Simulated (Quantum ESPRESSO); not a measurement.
# Band structures of MgO, MgS and MgSe

MgO, MgS and MgSe in single layers of one structure, each computed with PBE in Quantum ESPRESSO. They differ in one element alone, O, S and Se, which stand in one column of the periodic table. Each panel has its zero at its own valence-band top.

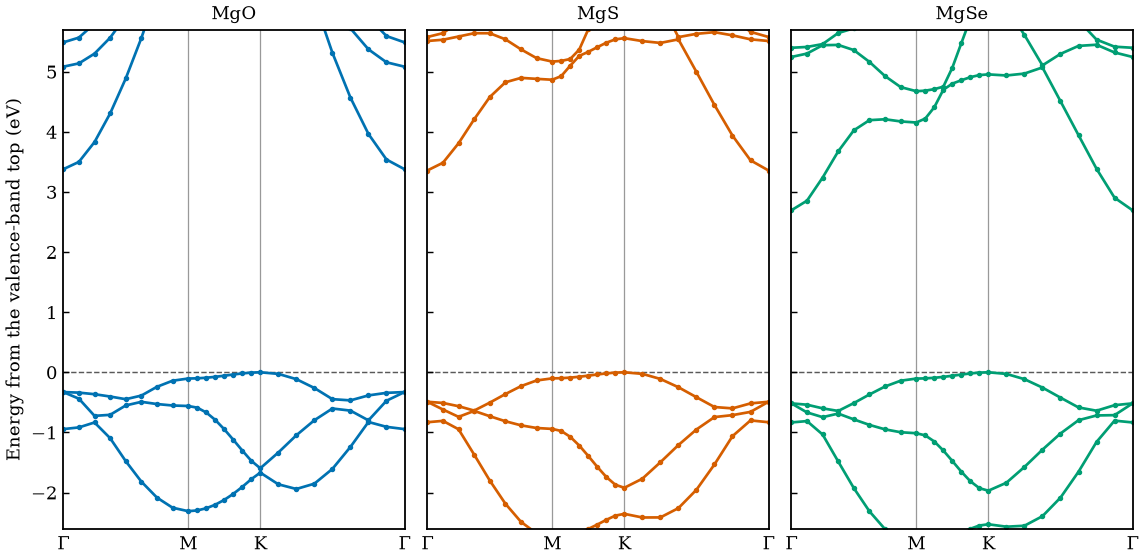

| compound | a (Å) | gap on the path (eV) | kind | valence top | conduction bottom |
| --- | --- | --- | --- | --- | --- |
| MgO | 3.30 | 3.38 | indirect | K | Γ |
| MgS | 4.10 | 3.36 | indirect | K | Γ |
| MgSe | 4.31 | 2.69 | indirect | K | Γ |

From MgO to MgSe the gap falls at each step, from 3.38 to 2.69 eV. All three gaps are indirect on this path. Spin–orbit coupling is left out, which matters most for the heaviest of them.

Wall times in the study that this comes from, which may hold more runs than are used here (Quantum ESPRESSO's pw.x, PBE, 2 atoms), on shared hosts:

| run | formula | k-mesh | cutoff | hardware | wall time |
| --- | --- | --- | --- | --- | --- |
| SCF | MgO | 12×12×1 | 76 Ry | 4 MPI ranks of Intel Xeon Platinum 8259CL at 2.50GHz (Skylake/Cascade Lake) | 15 s |
| bands at fixed density | MgO | – | 76 Ry | 4 MPI ranks of Intel Xeon Platinum 8259CL at 2.50GHz (Skylake/Cascade Lake) | 7.2 s |
| SCF | MgS | 9×9×1 | 76 Ry | 4 MPI ranks of Arm Neoverse N1 | 22 s |
| bands at fixed density | MgS | – | 76 Ry | 4 MPI ranks of Arm Neoverse N1 | 20 s |
| SCF | MgSe | 9×9×1 | 78 Ry | 4 MPI ranks of Arm Neoverse V2 | 14 s |
| bands at fixed density | MgSe | – | 78 Ry | 4 MPI ranks of Arm Neoverse V2 | 11 s |

Each time is that of one step. Some steps read the files of earlier runs, which need not all be listed here.

[This study's Quantum ESPRESSO runs used version 7.5.]
